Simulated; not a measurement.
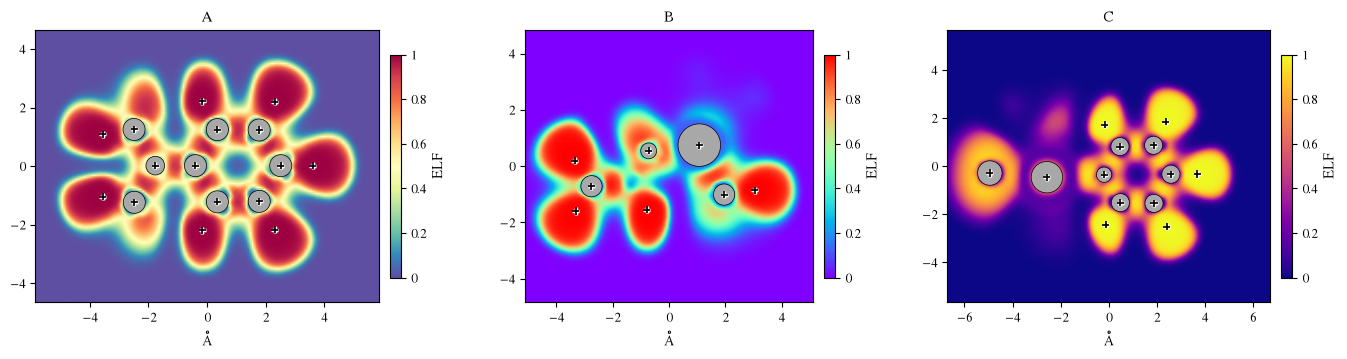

The ELF of 3 systems, each on a plane through atoms (crosses mark nuclei in the plane; grey discs cover the cores).

The calculation used an electronic-structure code, RKS PBE0-D4/def2-TZVP.

System 1: C$_{11}$H$_{11}$NO$_{3}$W (W(C6H5NMe2)(CO)3), the plane of atoms C9, C8 and H19. Geometry: PBE-D4/def2-SVP; core potentials replace the inner electrons of W.

```csv
atom,x (Å),y (Å),z (Å)
W,-0.6958,-0.8716,-1.1050
C,0.1768,0.2591,0.9466
N,1.0634,1.3011,1.0694
C,2.4903,1.0439,0.9433
C,0.5993,2.6567,0.8113
C,0.6320,-1.1121,0.8873
C,-0.3035,-2.1871,0.8018
C,-1.7102,-1.9518,0.7791
C,-2.1549,-0.6003,0.7184
C,-1.2400,0.4948,0.8066
H,2.8234,0.2795,1.6728
H,2.7715,0.7069,-0.0806
H,3.0431,1.9740,1.1669
H,1.4352,3.3601,0.9757
H,-0.2160,2.9413,1.5068
H,0.2358,2.7837,-0.2340
H,1.7006,-1.3471,0.9135
H,0.0793,-3.2172,0.7783
H,-2.4224,-2.7851,0.7286
H,-3.2285,-0.3818,0.6289
H,-1.6372,1.5140,0.7758
C,0.4959,0.3572,-2.0975
O,1.2450,1.1344,-2.5632
C,-2.1482,-0.4923,-2.4012
O,-3.0422,-0.2659,-3.1248
C,-0.1548,-2.3447,-2.3151
O,0.1618,-3.2499,-2.9896
```

System 2: C$_{10}$H$_{10}$Cl$_{4}$N$_{2}$Sn (cis-Sn(py)2Cl4), the plane of atoms C4, C3 and H8. Geometry: PBE-D4/def2-SVP; core potentials replace the inner electrons of Sn.

```yaml
atoms:
  - { symbol: Sn, position_ang: [-1.5822, -0.1581, -1.6739] }
  - { symbol: N, position_ang: [-1.4834, -0.0475, 0.7012] }
  - { symbol: C, position_ang: [-0.7975, 0.9175, 1.3418] }
  - { symbol: C, position_ang: [-0.7739, 0.9955, 2.7390] }
  - { symbol: C, position_ang: [-1.4999, 0.0516, 3.4795] }
  - { symbol: C, position_ang: [-2.2245, -0.9373, 2.7978] }
  - { symbol: C, position_ang: [-2.1905, -0.9575, 1.3991] }
  - { symbol: H, position_ang: [-0.2908, 1.6534, 0.6977] }
  - { symbol: H, position_ang: [-0.1997, 1.7937, 3.2311] }
  - { symbol: H, position_ang: [-1.5059, 0.0898, 4.5796] }
  - { symbol: H, position_ang: [-2.8150, -1.6913, 3.3372] }
  - { symbol: H, position_ang: [-2.7264, -1.7116, 0.8019] }
  - { symbol: Cl, position_ang: [-1.2247, -0.2419, -4.0460] }
  - { symbol: N, position_ang: [0.7823, -0.0197, -1.4394] }
  - { symbol: C, position_ang: [1.4687, -0.8538, -0.6363] }
  - { symbol: C, position_ang: [2.8633, -0.7929, -0.5364] }
  - { symbol: C, position_ang: [3.5544, 0.1519, -1.3084] }
  - { symbol: C, position_ang: [2.8274, 1.0026, -2.1539] }
  - { symbol: C, position_ang: [1.4332, 0.8888, -2.1918] }
  - { symbol: H, position_ang: [0.8669, -1.6019, -0.0965] }
  - { symbol: H, position_ang: [3.3929, -1.4864, 0.1323] }
  - { symbol: H, position_ang: [4.6518, 0.2208, -1.2560] }
  - { symbol: H, position_ang: [3.3282, 1.7514, -2.7835] }
  - { symbol: H, position_ang: [0.8012, 1.5313, -2.8243] }
  - { symbol: Cl, position_ang: [-3.9696, -0.2805, -1.4543] }
  - { symbol: Cl, position_ang: [-1.4482, 2.2865, -1.5498] }
  - { symbol: Cl, position_ang: [-1.2383, -2.5544, -1.2875] }
```

System 3: C$_{6}$H$_{16}$GeO$_{2}$ (Ge(OEt)2Me2), the plane of atoms O10, Ge1 and C18. Geometry: PBE-D4/def2-SVP; not at a stationary point (largest force 0.6 eV/Å).

```xyz
25

Ge   -1.0384   -0.3017   -0.1842
O    -0.6764   -0.3568    1.5770
C     0.3524    0.4679    2.1106
C     0.6460    0.0281    3.5365
H     1.2772    0.3953    1.4899
H     0.0439    1.5439    2.1042
H     1.4358    0.6598    3.9920
H    -0.2667    0.1018    4.1619
H     0.9858   -1.0268    3.5526
O     0.5560   -0.6531   -0.9653
C     1.0118   -0.0163   -2.1457
C     2.5328   -0.0785   -2.1916
H     0.5898   -0.5192   -3.0523
H     0.6808    1.0506   -2.2004
H     2.9207    0.3717   -3.1284
H     2.9725    0.4657   -1.3304
H     2.8763   -1.1317   -2.1388
C    -1.6719    1.4802   -0.7126
H    -1.9305    1.5115   -1.7892
H    -0.9003    2.2481   -0.5096
H    -2.5777    1.7258   -0.1242
C    -2.2775   -1.7751   -0.4741
H    -3.1917   -1.6277    0.1326
H    -1.7919   -2.7210   -0.1677
H    -2.5590   -1.8424   -1.5427
```

> Match each panel to its system.

Panel A is system 1, C$_{11}$H$_{11}$NO$_{3}$W: the plane holds C, N and H. C–N (1.37 Å): the ELF peaks at about 0.90 between the atoms; localised, covalent bonding. Panel B is system 3, C$_{6}$H$_{16}$GeO$_{2}$: the plane holds Ge, O, C and H. Ge–O (1.81 Å): the ELF peaks at about 0.85 in the valence shell of O, 0.6 Å from its nucleus, and is about 0.35 at the midpoint. Panel C is system 2, C$_{10}$H$_{10}$Cl$_{4}$N$_{2}$Sn: the plane holds Sn, N, C, H and Cl. C–N (1.35 Å): the ELF peaks at about 0.90 between the atoms, as expected for localised, covalent bonding.

Cost: 3 timed runs behind this (PBE0-D4/def2-TZVP single point; inputs of 25 to 27 atoms) took 2.4 to 14 s of wall time each, on one NVIDIA H100 GPU, with 2 threads of AMD EPYC 7R13. Launch command of the longest: `dft run in.yaml --threads 2 --pin off --events-out ev --progress --plain --max-ram 32768MiB --backend cuda --devices 0, --max-vram 18GiB`. The hosts and some GPUs were shared, so the times are rough. The program was a development build.
